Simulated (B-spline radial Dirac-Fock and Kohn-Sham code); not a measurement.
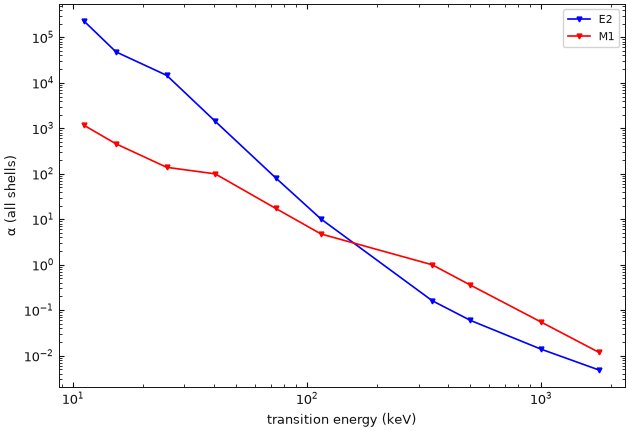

Total internal conversion coefficients against transition energy, at the marked points and joined by straight lines (also across edges). The total sums all shells and leaves out internal pair formation. It refers to curium (Z = 96). The calculation used a Dirac–Hartree–Slater potential of the neutral atom, no hole, surface-current nucleus (a B-spline radial atomic code).

How do the multipoles rank at 15.3 keV?

E2 (47800), M1 (455).

Above what energy does an E2 transition emit more photons than conversion electrons?

Between 115 and 343 keV, where α drops through 1.
